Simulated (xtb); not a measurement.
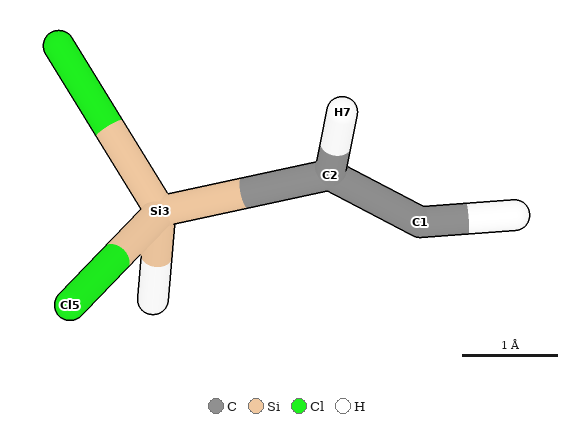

Figure 1. The starting structure (stick view, seen at a tilt; atoms are numbered from 1 in the order of the input). Bond lengths as drawn: Cl–Si 2.05 to 2.08 Å, C–C 1.33 Å, C–H 1.00 to 1.03 Å, C–Si 1.90 Å and H–Si 1.36 Å.

C₂H₃Cl₂Si: geometry relaxation (part 1 of 2)

System: C₂H₃Cl₂Si, multiplicity 2, SMILES [CH]=C[SiH](Cl)Cl.
Method: GFN1-xTB (xtb 6.7.1).

Input file (mol.coord)
```
$coord
     -0.897241963972      3.036185169914      1.173085286384  c
     -0.296535823476      0.605430455808      1.477406781494  c
      0.486453299001     -1.173028594600     -1.539068544940  si
     -1.982568369129     -4.178222256070     -2.120216020046  cl
      4.057090811482     -2.625283121375     -1.255723009814  cl
     -1.561990922832      4.441857947717      2.235186957469  h
     -0.434391344268     -0.433049638719      3.125210167645  h
      0.748766182360      0.359369217120     -3.590630814879  h
$end
```

Machine: 1 thread of Intel Xeon @ 2.70GHz, 189 GiB of memory available, shared host.

Run as:
```bash
xtb --opt lax --uhf 1 --gfn 1 -P 1 -- mol.coord | tee run.log
```

What the program printed
```
* xtb version 6.7.1
   ID    Z sym.   atoms
    1    6 c      1, 2
    2   14 si     3
    3   17 cl     4, 5
    4    1 h      6-8

           -------------------------------------------------
          |                Calculation Setup                |
           -------------------------------------------------

          program call               : xtb --opt lax --uhf 1 --gfn 1 -P 1 -- mol.coord
          coordinate file            : mol.coord
          omp threads                :                     1

           -------------------------------------------------
          |                 G F N 1 - x T B                 |
           -------------------------------------------------

      * Hamiltonian:
        H0-scaling (s, p, d)           1.850000    2.250000    2.000000
        zeta-weighting                 0.000000
      * Dispersion:
        s8                             2.400000
        a1                             0.630000
        a2                             5.000000
        s9                             0.000000
      * Repulsion:
        kExp                           1.500000
        rExp                           1.000000
      * Coulomb:
        alpha                          2.000000
        third order                    atomic
        anisotropic                    false
      * Halogen bond correction:
        rad-scale                      1.300000
        damping                        0.440000

          ...................................................
          :                      SETUP                      :
          :.................................................:
          :  # basis functions                  44          :
          :  # atomic orbitals                  41          :
          :  # shells                           19          :
          :  # electrons                        29          :
          :  # halogen bonds                     0          :
          :  max. iterations                   250          :
          :  Hamiltonian                  GFN1-xTB          :
          :  restarted?                      false          :
          :  GBSA solvation                  false          :
          :  PC potential                    false          :
          :  electronic temp.          300.0000000     K    :
          :  accuracy                    1.0000000          :
          :  -> integral cutoff          0.2500000E+02      :
          :  -> integral neglect         0.1000000E-07      :
          :  -> SCF convergence          0.1000000E-05 Eh   :
          :  -> wf. convergence          0.2000000E-04 e    :
          :  Broyden damping             0.4000000          :
          :  net charge                          0          :
          :  unpaired electrons                  1          :
          ...................................................

 iter      E             dE          RMSdq      gap      omega  full diag
   1    -16.3483392 -0.163483E+02  0.832E+00    2.43       0.0  T
   2    -16.3553411 -0.700185E-02  0.491E+00    2.47       1.0  T
   3    -16.3518966  0.344450E-02  0.739E-01    2.35       1.0  T
   4    -16.3568039 -0.490727E-02  0.183E-01    2.42       1.0  T
   5    -16.3568997 -0.958500E-04  0.375E-02    2.42       1.0  T
   6    -16.3569048 -0.511329E-05  0.122E-02    2.42       2.9  T
   7    -16.3569051 -0.305178E-06  0.234E-03    2.42      15.1  T
   8    -16.3569052 -0.310214E-07  0.118E-03    2.42      30.0  T
   9    -16.3569052 -0.876508E-08  0.208E-04    2.42     169.8  T
  10    -16.3569052 -0.190731E-09  0.234E-05    2.42    1509.0  T
  11    -16.3569052 -0.116884E-11  0.125E-05    2.42    2821.6  T

   *** convergence criteria satisfied after 11 iterations ***

         #    Occupation            Energy/Eh            Energy/eV
      -------------------------------------------------------------
         1        2.0000           -0.9141195             -24.8745
       ...           ...                  ...                  ...
         9        2.0000           -0.4942526             -13.4493
        10        2.0000           -0.4831767             -13.1479
        11        2.0000           -0.4710289             -12.8173
        12        2.0000           -0.4667308             -12.7004
        13        2.0000           -0.4535609             -12.3420
        14        2.0000           -0.4435710             -12.0702
        15        1.0000           -0.3487279              -9.4894 (HOMO)
        16                         -0.2597661              -7.0686 (LUMO)
        17                         -0.1679183              -4.5693
        18                         -0.1590545              -4.3281
        19                         -0.1343089              -3.6547
        20                         -0.0900269              -2.4498
       ...                                ...                  ...
        41                          1.7590182              47.8653
      -------------------------------------------------------------
                  HL-Gap            0.0889618 Eh            2.4208 eV
             Fermi-level           -0.3501982 Eh           -9.5294 eV

 SCC (total)                   0 d,  0 h,  0 min,  0.019 sec
 SCC setup                      ...        0 min,  0.000 sec (  0.669%)
 Dispersion                     ...        0 min,  0.000 sec (  0.429%)
 classical contributions        ...        0 min,  0.000 sec (  0.094%)
 integral evaluation            ...        0 min,  0.005 sec ( 24.268%)
 iterations                     ...        0 min,  0.006 sec ( 30.436%)
 molecular gradient             ...        0 min,  0.008 sec ( 42.264%)
 printout                       ...        0 min,  0.000 sec (  1.736%)

         :::::::::::::::::::::::::::::::::::::::::::::::::::::
         ::                     SUMMARY                     ::
         :::::::::::::::::::::::::::::::::::::::::::::::::::::
         :: total energy             -16.204425125304 Eh    ::
         :: gradient norm              0.156042458890 Eh/a0 ::
         :: HOMO-LUMO gap              2.420772967052 eV    ::
         ::.................................................::
         :: SCC energy               -16.356905162358 Eh    ::
         :: -> electrostatic           0.002824056776 Eh    ::
         :: repulsion energy           0.156142263959 Eh    ::
         :: dispersion energy         -0.003662226905 Eh    ::
         :: halogen bond corr.         0.000000000000 Eh    ::
         :: add. restraining           0.000000000000 Eh    ::
         :: total charge               0.000000000000 e     ::
         :::::::::::::::::::::::::::::::::::::::::::::::::::::

      -----------------------------------------------------------
     |                   =====================                   |
     |                        A N C O P T                        |
     |                   =====================                   |
     |               Approximate Normal Coordinate               |
     |                Rational Function Optimizer                |
      -----------------------------------------------------------
      -----------------------------------------------------------
     |                   =====================                   |
     |                        A N C O P T                        |
     |                   =====================                   |
     |               Approximate Normal Coordinate               |
     |                Rational Function Optimizer                |
      -----------------------------------------------------------

          ...................................................
          :                      SETUP                      :
          :.................................................:
          :   optimization level               lax          :
          :   max. optcycles                   200          :
          :   ANC micro-cycles                  20          :
          :   degrees of freedom                18          :
          :.................................................:
          :   RF solver                   davidson          :
          :   write xtbopt.log                true          :
          :   linear?                        false          :
          :   energy convergence         0.2000000E-04 Eh   :
          :   grad. convergence          0.2500000E-02 Eh/α :
          :   maxmium RF displ.          1.0000000          :
          :   Hlow (freq-cutoff)         0.1000000E-01      :
          :   Hmax (freq-cutoff)         5.0000000          :
          :   S6 in model hess.         20.0000000          :
          ...................................................

generating ANC from exact Hessian ...
Using Lindh-Hessian (1995)
 Shifting diagonal of input Hessian by    7.7930144509698431E-003
 Lowest  eigenvalues of input Hessian
    0.000000    0.000000    0.000000    0.000000    0.000000    0.000000
    0.010000    0.011481    0.012891    0.015203    0.024166    0.026891
    0.031965    0.054856    0.114542    0.143292    0.159448    0.332427
 Highest eigenvalues
    0.364665    0.539347    0.771298    0.894471    1.268052    1.874481

........................................................................
.............................. CYCLE    1 ..............................
........................................................................

 iter      E             dE          RMSdq      gap      omega  full diag
   1    -16.3569052 -0.163569E+02  0.155E-06    2.42       0.0  T
   2    -16.3569052 -0.603961E-13  0.685E-07    2.42   51599.8  T
   3    -16.3569052  0.284217E-13  0.233E-07    2.42  100000.0  T
     SCC iter.                  ...        0 min,  0.002 sec
     gradient                   ...        0 min,  0.008 sec
 * total energy  :   -16.2044251 Eh     change       -0.1477929E-11 Eh
   gradient norm :     0.1560423 Eh/α   predicted     0.0000000E+00 (-100.00%)
   displ. norm   :     0.3499723 α      lambda       -0.2524380E-01
   maximum displ.:     0.2857554 α      in ANC's #7, #12, #5, ...

........................................................................
.............................. CYCLE    2 ..............................
........................................................................

 iter      E             dE          RMSdq      gap      omega  full diag
   1    -16.3587943 -0.163588E+02  0.273E-01    2.63       0.0  T
   2    -16.3591179 -0.323536E-03  0.901E-02    2.62       1.0  T
   3    -16.3591505 -0.326486E-04  0.537E-02    2.62       1.0  T
   4    -16.3591562 -0.567839E-05  0.148E-02    2.62       2.4  T
   5    -16.3591568 -0.556572E-06  0.774E-03    2.62       4.6  T
   6    -16.3591568 -0.814112E-07  0.186E-03    2.62      19.0  T
   7    -16.3591568 -0.433698E-08  0.108E-04    2.62     326.7  T
   8    -16.3591568 -0.339497E-10  0.114E-05    2.62    3090.6  T
     SCC iter.                  ...        0 min,  0.004 sec
     gradient                   ...        0 min,  0.008 sec
 * total energy  :   -16.2186981 Eh     change       -0.1427297E-01 Eh
   gradient norm :     0.0323939 Eh/α   predicted    -0.1416784E-01 (  -0.74%)
   displ. norm   :     0.1844012 α      lambda       -0.1993900E-02
   maximum displ.:     0.1431996 α      in ANC's #3, #5, #1, ...

........................................................................
.............................. CYCLE    3 ..............................
........................................................................

 iter      E             dE          RMSdq      gap      omega  full diag
   1    -16.3563567 -0.163564E+02  0.472E-02    2.66       0.0  T
   2    -16.3563626 -0.589218E-05  0.203E-02    2.66       1.7  T
   3    -16.3563632 -0.617664E-06  0.852E-03    2.66       4.1  T
   4    -16.3563635 -0.271792E-06  0.349E-03    2.66      10.1  T
   5    -16.3563635 -0.686210E-08  0.103E-03    2.66      34.3  T
   6    -16.3563635 -0.242948E-08  0.198E-04    2.66     178.7  T
   7    -16.3563635 -0.255795E-10  0.259E-05    2.66    1362.8  T
     SCC iter.                  ...        0 min,  0.004 sec
     gradient                   ...        0 min,  0.008 sec
 * total energy  :   -16.2195877 Eh     change       -0.8895900E-03 Eh
   gradient norm :     0.0088886 Eh/α   predicted    -0.1030849E-02 (  15.88%)
   displ. norm   :     0.0890820 α      lambda       -0.2581896E-03
   maximum displ.:     0.0636982 α      in ANC's #2, #7, #5, ...

........................................................................
.............................. CYCLE    4 ..............................
........................................................................

 iter      E             dE          RMSdq      gap      omega  full diag
   1    -16.3550725 -0.163551E+02  0.154E-02    2.64       0.0  T
   2    -16.3550731 -0.578430E-06  0.887E-03    2.64       4.0  T
   3    -16.3550732 -0.754292E-07  0.450E-03    2.64       7.9  T
   4    -16.3550732 -0.276447E-07  0.931E-04    2.64      38.0  T
   5    -16.3550732 -0.112550E-08  0.173E-04    2.64     204.5  T
   6    -16.3550732 -0.164608E-09  0.460E-05    2.64     768.5  T
     SCC iter.                  ...        0 min,  0.003 sec
     gradient                   ...        0 min,  0.008 sec
 * total energy  :   -16.2196816 Eh     change       -0.9390408E-04 Eh
   gradient norm :     0.0062282 Eh/α   predicted    -0.1301174E-03 (  38.56%)
   displ. norm   :     0.0595100 α      lambda       -0.1127252E-03
   maximum displ.:     0.0489857 α      in ANC's #2, #5, #8, ...

........................................................................
.............................. CYCLE    5 ..............................
........................................................................

 iter      E             dE          RMSdq      gap      omega  full diag
   1    -16.3545338 -0.163545E+02  0.101E-02    2.63       0.0  T
   2    -16.3545342 -0.400154E-06  0.341E-03    2.63      10.4  T
   3    -16.3545342 -0.210107E-07  0.131E-03    2.63      27.0  T
   4    -16.3545342 -0.246902E-08  0.582E-04    2.63      60.8  T
   5    -16.3545342 -0.780155E-09  0.128E-04    2.63     276.5  T
   6    -16.3545342 -0.333031E-10  0.438E-05    2.63     807.1  T
     SCC iter.                  ...        0 min,  0.003 sec
     gradient                   ...        0 min,  0.008 sec
 * total energy  :   -16.2197315 Eh     change       -0.4996242E-04 Eh
   gradient norm :     0.0031598 Eh/α   predicted    -0.5656342E-04 (  13.21%)
   displ. norm   :     0.0467316 α      lambda       -0.7569598E-04
   maximum displ.:     0.0274170 α      in ANC's #6, #4, #7, ...

........................................................................
.............................. CYCLE    6 ..............................
........................................................................

 iter      E             dE          RMSdq      gap      omega  full diag
   1    -16.3554357 -0.163554E+02  0.127E-02    2.61       0.0  T
   2    -16.3554360 -0.298849E-06  0.563E-03    2.61       6.3  T
   3    -16.3554361 -0.260937E-07  0.185E-03    2.61      19.1  T
   4    -16.3554361 -0.167765E-07  0.644E-04    2.61      54.9  T
   5    -16.3554361 -0.520870E-09  0.211E-04    2.61     167.5  T
   6    -16.3554361 -0.972236E-10  0.660E-05    2.61     535.9  T
   7    -16.3554361 -0.140687E-11  0.650E-06    2.61    5437.4  T
     SCC iter.                  ...        0 min,  0.003 sec
     gradient                   ...        0 min,  0.008 sec
 * total energy  :   -16.2197679 Eh     change       -0.3639417E-04 Eh
   gradient norm :     0.0028189 Eh/α   predicted    -0.3793014E-04 (   4.22%)
   displ. norm   :     0.0321891 α      lambda       -0.2720606E-04
   maximum displ.:     0.0170848 α      in ANC's #4, #5, #8, ...
```

The xtb run behind this (8 atoms in its input) took 0.2 s (wall time) on one thread of Intel Xeon at 2.7 GHz. The machine was shared with other jobs.
